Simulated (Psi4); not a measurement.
**SiH2O2 (SMILES O[Si]O) at HF/cc-pVTZ**

What is the vertical ionisation energy of SiH2O2 at HF/cc-pVTZ? 

The results are computed with Psi4 1.11.

4 further runs of the same task are left out: 4 set aside as unsound or not needed. Runs told in other sessions of the task aren't counted.

**1. The molecule**

The species is SiH2O2 (5 atoms), meant as a singlet with charge 0. SMILES: `O[Si]O`. The shape is that of a PBE0-D4/def2-TZVP optimisation. This is one conformer, not always the lowest.

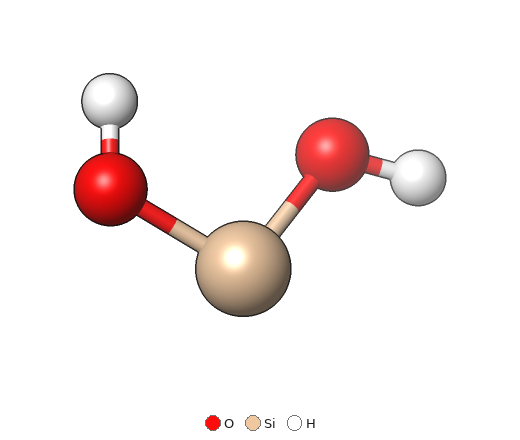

Viewed from a chosen angle; oxygen red, silicon light orange, hydrogen white.

**2. A single-point energy at HF/cc-pVTZ**

h2o2si.py

```python
import psi4

psi4.set_memory('1600 MB')
psi4.set_num_threads(1)
psi4.core.set_output_file('run.log', False)

m = psi4.geometry("""
O     -2.72725274    -0.19955508    -0.51967468
Si    -0.40062194    -1.49534028     1.07279752
O      1.95775627     0.35432365     0.12963521
H     -2.32795361     1.22624328    -1.58000001
H      3.59255834    -0.02475541     0.81900730
units au
symmetry c1
""")

options = {'basis': 'cc-pVTZ', 'puream': True, 'scf_type': 'pk', 'd_convergence': 1e-08, 'e_convergence': 1e-08}
psi4.set_options(options)

e_tot = psi4.energy("scf", molecule=m)
print(f'scf energy: {e_tot:.10f} Eh')
```

On the command line:

```bash
$ python h2o2si.py
```

run.log:

```text
[...]
  Running in c1 symmetry.
[...]
  Nuclear repulsion =  103.646253707904961
[...]
  Multiplicity = 1
[...]
  Nalpha       = 16
  Nbeta        = 16
[...]
    Number of basis functions: 122
[...]
   @RHF iter   1:  -439.82820679978539   -9.08077e-01   4.99507e-03 ADIIS/DIIS
[...]
   @RHF iter  11:  -439.96761169713125   -1.85310e-11   6.38614e-09 DIIS
[...]
    Orbital Energies [Eh]
    ---------------------
    Doubly Occupied:
       1A    -68.809538     2A    -20.567451     3A    -20.561544
       4A     -6.151579     5A     -4.254508     6A     -4.254304
       7A     -4.253343     8A     -1.362747     9A     -1.331469
      10A     -0.755465    11A     -0.709151    12A     -0.590501
      13A     -0.552859    14A     -0.551580    15A     -0.508205
      16A     -0.354641
[...]
  @RHF Final Energy:  -439.96761169713125
   => Energetics <=
    Nuclear Repulsion Energy =            103.6462537079049611
    One-Electron Energy =                -816.0899605193362731
    Two-Electron Energy =                 272.4760951143000511
    Total Energy =                       -439.9676116971312467
[...]
 Multipole Moments:
 ------------------------------------------------------------------------------------
     Multipole            Electronic (a.u.)      Nuclear  (a.u.)        Total (a.u.)
 ------------------------------------------------------------------------------------
 L = 1.  Multiply by 2.5417464519 to convert [e a0] to [Debye]
 Dipole X            :         -0.2994047            0.9827718            0.6833671
 Dipole Y            :         -0.9361858            1.2000747            0.2638889
 Dipole Z            :          0.6868763           -0.7406014           -0.0537252
 Magnitude           :                                                    0.7345164
[...]
```

Standard output:

```text
scf energy: -439.9676116971 Eh
```

Wall time 6.6 s (1 thread of AMD EPYC 9B14 (Zen 4), shared host); peak memory 0.81 GiB.

**3. The doublet cation at the same level**

run.py

```python
import psi4

psi4.set_memory('1600 MB')
psi4.set_num_threads(1)
psi4.core.set_output_file('h2o2si.out', False)

geom = psi4.geometry("""
1 2
O     -2.72725274    -0.19955508    -0.51967468
Si    -0.40062194    -1.49534028     1.07279752
O      1.95775627     0.35432365     0.12963521
H     -2.32795361     1.22624328    -1.58000001
H      3.59255834    -0.02475541     0.81900730
units bohr
symmetry c1
""")

psi4.set_options({
    'basis': 'cc-pVTZ',
    'reference': 'uhf',
    'puream': True,
    'scf_type': 'pk',
    'd_convergence': 1e-08,
    'e_convergence': 1e-08,
    'maxiter': 100,
})

energy_value, wavefunction = psi4.energy("scf", return_wfn=True)
print(f'total energy {energy_value:.8f} hartree = {energy_value * 27.211386:.5f} eV')
for k, v in sorted(psi4.core.scalar_variables().items()):
    print(f'{k:45s} {v:18.10f}')
```

On the command line:

```bash
$ python run.py
```

h2o2si.out:

```text
[...]
  Running in c1 symmetry.
[...]
  Nuclear repulsion =  103.646253707904961
[...]
  Multiplicity = 2
[...]
  Nalpha       = 16
  Nbeta        = 15
[...]
    Number of basis functions: 122
[...]
   @UHF iter   1:  -439.49075897236548   -5.70630e-01   4.89214e-03 ADIIS/DIIS
[...]
   @UHF iter  15:  -439.64874668958498   -2.27374e-11   8.01304e-09 DIIS
[...]
   @S^2 Observed:                7.591836242E-01
[...]
    Orbital Energies [Eh]
    ---------------------
    Alpha Occupied:
       1A    -69.170232     2A    -20.844155     3A    -20.814029
       4A     -6.506977     5A     -4.614292     6A     -4.609430
       7A     -4.606143     8A     -1.625865     9A     -1.583384
      10A     -1.023465    11A     -0.964371    12A     -0.867472
      13A     -0.804762    14A     -0.794767    15A     -0.751430
      16A     -0.725302
    Alpha Virtual:
      17A     -0.204132    18A     -0.117902    19A     -0.057689
      20A     -0.009484    21A      0.020437    22A      0.068698
      23A      0.133025    24A      0.162823    25A      0.171033
[...]
  @UHF Final Energy:  -439.64874668958498
   => Energetics <=
    Nuclear Repulsion Energy =            103.6462537079049611
    One-Electron Energy =                -806.9256437639405704
    Two-Electron Energy =                 263.6306433664506130
    Total Energy =                       -439.6487466895849821
  UHF NO Occupations:
  HONO-2 :   14  A 1.9995050
  HONO-1 :   15  A 1.9964282
  HONO-0 :   16  A 1.0000000
  LUNO+0 :   17  A 0.0035718
  LUNO+1 :   18  A 0.0004950
[...]
 Multipole Moments:
 ------------------------------------------------------------------------------------
     Multipole            Electronic (a.u.)      Nuclear  (a.u.)        Total (a.u.)
 ------------------------------------------------------------------------------------
 L = 1.  Multiply by 2.5417464519 to convert [e a0] to [Debye]
 Dipole X            :         -0.1897174            0.9827718            0.7930544
 Dipole Y            :         -2.0050144            1.2000747           -0.8049396
 Dipole Z            :          1.5767290           -0.7406014            0.8361275
 Magnitude           :                                                    1.4056928
[...]
```

On the terminal:

```text
total energy -439.64874669 hartree = -11963.45175 eV
CURRENT ENERGY                                   -439.6487466896
CURRENT REFERENCE ENERGY                         -439.6487466896
DD SOLVATION ENERGY                                 0.0000000000
HF KINETIC ENERGY                                 439.1911516175
HF POTENTIAL ENERGY                              -878.8398983071
HF TOTAL ENERGY                                  -439.6487466896
HF VIRIAL RATIO                                     2.0010419041
NUCLEAR REPULSION ENERGY                          103.6462537079
ONE-ELECTRON ENERGY                              -806.9256437639
PCM POLARIZATION ENERGY                             0.0000000000
PE ENERGY                                           0.0000000000
SCF ITERATION ENERGY                             -439.6487466896
SCF ITERATIONS                                     15.0000000000
SCF TOTAL ENERGY                                 -439.6487466896
TWO-ELECTRON ENERGY                               263.6306433665
```

It took 8.1 s on 1 thread of AMD EPYC 9B14 (Zen 4), shared host; peak memory 0.81 GiB.

**4. Outcome**

Level: HF/cc-pVTZ.

| quantity | value |
| --- | --- |
| singlet SiH2O2: total energy | -439.96761 Eh |
| singlet SiH2O2: dipole moment | 1.87 D |
| singlet SiH2O2: HOMO energy | -9.65 eV |
| singlet SiH2O2: LUMO energy | 2.12 eV |
| singlet SiH2O2: HOMO–LUMO gap | 11.77 eV |
| doublet cation: total energy | -439.64875 Eh |
| doublet cation: HOMO energy (highest over α and β) | -19.74 eV |
| doublet cation: LUMO energy (lowest over α and β) | -7.81 eV |
| doublet cation: ⟨S²⟩ | 0.759 |
| vertical ionisation energy (to the doublet cation) | 8.677 eV |

Removing an electron at fixed nuclei costs 8.68 eV (837 kJ/mol). −ε(HOMO) before ionisation, 9.65 eV, is 0.97 eV above this ionisation energy.
